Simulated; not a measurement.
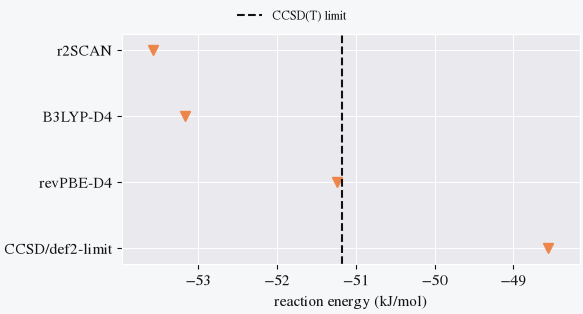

Electronic reaction energy of CH₄BrIn ([CH3][InH][Br]) + CH₄O (CO) → CH₄BrInO (C[O][InH][Br]) + CH₄ (C) (SMILES in brackets) at several levels (functionals in def2-TZVPP unless a basis is named), isolated molecules at PBE0-D4 triple-zeta geometries, minima by their frequencies, no zero-point or thermal terms. The line is frozen-core CCSD(T) at the basis limit (MP2 extrapolated from triple and quadruple zeta, plus CCSD(T) less MP2 in a smaller set). No dispersion term is added to r2SCAN. Core potentials past Kr.

### What range do the values span, the line included?

From −53.6 kJ/mol (r2SCAN) to −48.6 kJ/mol (CCSD/def2-limit).

### Which level comes closest to the line (CCSD(T) limit), and which misses most?

Closest revPBE-D4 (−51.2 kJ/mol), against −51.2 kJ/mol; farthest CCSD/def2-limit (−48.6 kJ/mol).

Caveats: no scalar relativity up to krypton; outer-core shells are correlated without core-valence functions, which makes the correlated values less sure; spin-orbit coupling is left out, and with In it can shift these values; one conformer of each flexible molecule.
